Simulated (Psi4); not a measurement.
# CAM-B3LYP/6-31G(d) (spherical functions, sweep point 5) run of [SiCl3]+ (SMILES Cl[Si+](Cl)Cl)

Aim: the vertical ionisation energy of [SiCl3]+ at CAM-B3LYP/6-31G* (spherical functions, sweep point 5), from 2 runs. 

The calculation is run with Psi4 1.11.

4 further runs of the same task are left out: 4 set aside as unsound or not needed. Runs told in other sessions of the task aren't counted.

## 1. The molecule

[SiCl3]+ has 4 atoms, charge +1, and is taken as a singlet. SMILES: `Cl[Si+](Cl)Cl`. Geometry: relaxed at PBE0-D4/def2-TZVP.

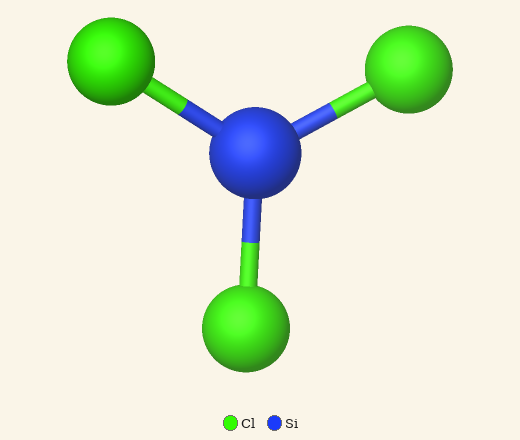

The structure, seen from a chosen angle (chlorine green, silicon blue).

## 2. A single-point energy at CAM-B3LYP/6-31G(d) (spherical functions, sweep point 5)

Contents of job.inp:

```
memory 1.6 GB

molecule system {
  1 1
  Cl    -2.94041385    -1.17597657     1.87252962
  Si     0.00000000    -0.00018897    -0.00018897
  Cl     3.34859469    -1.26536061     0.84943189
  Cl    -0.40818084     2.44152615    -2.72177254
  units au
  symmetry c1
}

set globals {
  reference rks
  puream true
  scf_type pk
  dft_radial_points 75
  dft_spherical_points 302
}

e_tot, wfn = energy('cam-b3lyp/6-31G*', return_wfn=True)
```

Run with:

```bash
$ psi4 -i job.inp -o job.out -n 1
```

job.out, shortened:

```text
[...]
  Running in c1 symmetry.
[...]
  Nuclear repulsion =  330.127151137488966
[...]
  Multiplicity = 1
[...]
  Nalpha       = 32
  Nbeta        = 32
[...]
    Number of basis functions: 72
[...]
   @RKS iter   1: -1669.80980860812974    5.85536e-01   3.42061e-03 DIIS/ADIIS
[...]
   @RKS iter   7: -1669.84958374090024   -1.24423e-08   1.79689e-07 DIIS
[...]
    Orbital Energies [Eh]
    ---------------------
    Doubly Occupied:
       1A   -101.859696     2A   -101.859694     3A   -101.859674
       4A    -66.582302     5A     -9.794243     6A     -9.794241
       7A     -9.794171     8A     -7.556725     9A     -7.556710
      10A     -7.556685    11A     -7.549787    12A     -7.549770
      13A     -7.549762    14A     -7.548139    15A     -7.548133
      16A     -7.548132    17A     -5.734851    18A     -4.096838
      19A     -4.092018    20A     -4.092013    21A     -1.213388
      22A     -1.169769    23A     -1.169765    24A     -0.843222
      25A     -0.742806    26A     -0.742803    27A     -0.697432
      28A     -0.657944    29A     -0.657943    30A     -0.644310
      31A     -0.644308    32A     -0.621128
[...]
  @RKS Final Energy: -1669.84958374090024
   => Energetics <=
    Nuclear Repulsion Energy =            330.1271511374889656
    One-Electron Energy =               -2949.3359866092218908
    Two-Electron Energy =                1030.1938970674343636
    DFT Exchange-Correlation Energy =     -80.8346453366016959
    Empirical Dispersion Energy =           0.0000000000000000
    VV10 Nonlocal Energy =                  0.0000000000000000
    Total Energy =                      -1669.8495837409002434
[...]
 Multipole Moments:
 ------------------------------------------------------------------------------------
     Multipole            Electronic (a.u.)      Nuclear  (a.u.)        Total (a.u.)
 ------------------------------------------------------------------------------------
 L = 1.  Multiply by 2.5417464519 to convert [e a0] to [Debye]
 Dipole X            :          0.0000165            0.0000000            0.0000165
 Dipole Y            :         -0.0001000           -0.0000794           -0.0001794
 Dipole Z            :         -0.0001122           -0.0000794           -0.0001916
 Magnitude           :                                                    0.0002630
[...]
```

Run time: 7.5 s. Hardware: 1 thread of Intel Xeon Platinum 8259CL at 2.50GHz (Skylake/Cascade Lake), shared host; peak memory 0.41 GiB.

## 3. Doublet [SiCl3]2+, same level

Contents of calc.dat:

```
memory 1.6 GB

molecule m {
  2 2
  Cl    -2.94041385    -1.17597657     1.87252962
  Si     0.00000000    -0.00018897    -0.00018897
  Cl     3.34859469    -1.26536061     0.84943189
  Cl    -0.40818084     2.44152615    -2.72177254
  units bohr
  symmetry c1
}

set reference uks
set puream true
set scf_type pk
set dft_radial_points 75
set dft_spherical_points 302
set maxiter 100

energy_value, wavefunction = energy('cam-b3lyp/6-31G*', return_wfn=True)
print_variables()
```

Run with:

```bash
$ psi4 -i calc.dat -o calc.out -n 1
```

calc.out, shortened:

```text
[...]
  Running in c1 symmetry.
[...]
  Nuclear repulsion =  330.127151137488966
[...]
  Multiplicity = 2
[...]
  Nalpha       = 32
  Nbeta        = 31
[...]
    Number of basis functions: 72
[...]
   @UKS iter   1: -1669.13933779206309    1.25601e+00   3.39609e-03 ADIIS/DIIS
[...]
   @UKS iter   8: -1669.18595860599771   -1.63072e-08   8.95669e-07 DIIS
[...]
   @S^2 Observed:                7.589644436E-01
[...]
  @UKS Final Energy: -1669.18595860599771
   => Energetics <=
    Nuclear Repulsion Energy =            330.1271511374889656
    One-Electron Energy =               -2933.2962972689738308
    Two-Electron Energy =                1014.5744116774259282
    DFT Exchange-Correlation Energy =     -80.5912241519385759
    Empirical Dispersion Energy =           0.0000000000000000
    VV10 Nonlocal Energy =                  0.0000000000000000
    Total Energy =                      -1669.1859586059977119
  UHF NO Occupations:
  HONO-2 :   30  A 1.9980371
  HONO-1 :   31  A 1.9980368
[...]
 Multipole Moments:
 ------------------------------------------------------------------------------------
     Multipole            Electronic (a.u.)      Nuclear  (a.u.)        Total (a.u.)
 ------------------------------------------------------------------------------------
 L = 1.  Multiply by 2.5417464519 to convert [e a0] to [Debye]
 Dipole X            :         -0.0001694            0.0000000           -0.0001694
 Dipole Y            :         -0.0001570           -0.0000794           -0.0002364
 Dipole Z            :          0.0000279           -0.0000794           -0.0000515
 Magnitude           :                                                    0.0002953
[...]
```

Run time: 9.3 s. Hardware: 1 thread of Intel Xeon Platinum 8259CL at 2.50GHz (Skylake/Cascade Lake), shared host; peak memory 0.41 GiB.

## 4. Outcome

At CAM-B3LYP/6-31G* (spherical functions, sweep point 5):

| quantity | value |
| --- | --- |
| singlet [SiCl3]+: total energy | -1669.84958 Eh |
| singlet [SiCl3]+: HOMO energy | -16.90 eV |
| singlet [SiCl3]+: LUMO energy | -7.45 eV |
| singlet [SiCl3]+: HOMO–LUMO gap | 9.45 eV |
| doublet [SiCl3]2+: total energy | -1669.18596 Eh |
| doublet [SiCl3]2+: HOMO energy (highest over α and β) | -23.20 eV |
| doublet [SiCl3]2+: LUMO energy (lowest over α and β) | -19.21 eV |
| doublet [SiCl3]2+: ⟨S²⟩ | 0.759 |
| vertical ionisation energy (to the doublet dication) | 18.058 eV |

In words: The vertical ionisation energy comes to 18.06 eV (416 kcal/mol). −ε(HOMO) before ionisation, 16.90 eV, is 1.16 eV below this ionisation energy.
